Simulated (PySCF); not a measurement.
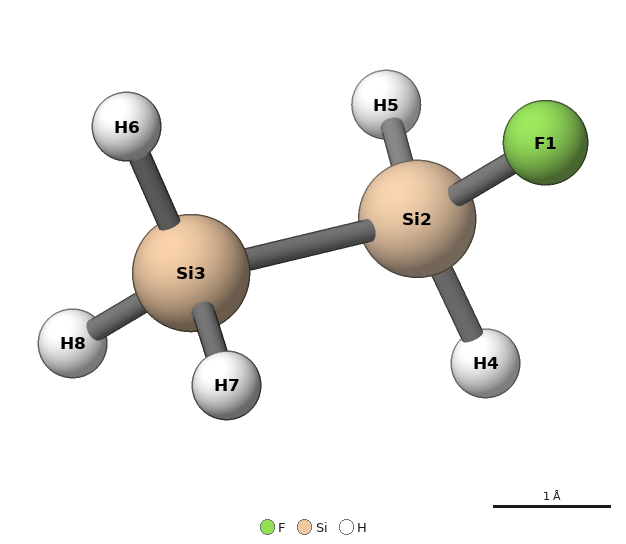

Numbered structure. The geometry was computed by an optimisation with PBE0-D3(BJ)/def2-SVP. No frequency run is at hand to confirm it as a minimum.

List the bonds and their lengths.

```
   bond  length (Å)   order
 F1–Si2       1.633  single
Si2–Si3       2.342  single
 Si2–H4       1.493  single
 Si2–H5       1.493  single
 Si3–H6       1.494  single
 Si3–H7       1.494  single
 Si3–H8       1.496  single
```

Time and hardware: the PBE0-D3(BJ)/def2-SVP geometry optimisation behind this (8 atoms in its input) needed 7.5 s (wall time) on one thread (processor not recorded).
